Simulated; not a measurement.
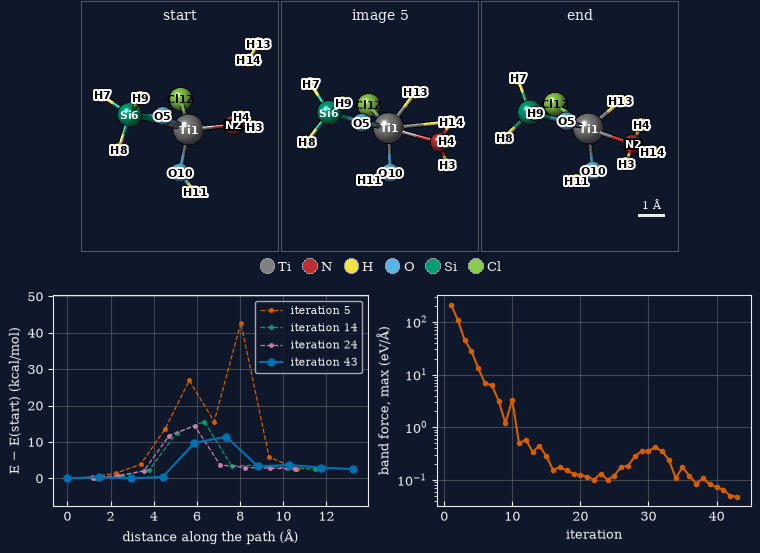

A nudged-elastic-band calculation for TiSiNH₈O₂Cl, made up at the start of TiSiNH₆O₂Cl and H2. Images are numbered from 0 (start) to 9 (end). The plot follows the band through its iterations. Style: ball-and-stick. Shown at a tilt.

Level of theory: RKS PBE/def2-SVP. Run with 8 movable images; no climbing image; force threshold 0.05 eV/Å; iteration limit 60; starting path through a guess of the saddle point.

Judge this run.

Answer. The run is converged, with reservations. The band converged in 43 iterations. The largest component of the band force went from 210 to 0.048 eV/Å. No image climbed, so unless symmetry puts the highest image on the saddle point, the true maximum along this path can be higher. The first iteration put the highest image at 1400.2 kcal/mol. Forward barrier 11.4 kcal/mol, backward barrier 8.9 kcal/mol, with image 5 at the top; the reaction energy is +2.5 kcal/mol. The profile has 3 maxima (images 1, 5, 7) with a dip at image 6 (+3.3 kcal/mol), so the process runs in steps.

Limits of the set-up: the start holds two separate molecules, 2.7 Å apart at their closest, whose relative position is a soft coordinate and is computed without a dispersion correction.

Cost: 6.8 min on 4 threads of Intel(R) Xeon(R) 6975P-C (Granite Rapids) (shared host), peak memory 0.26 GiB.
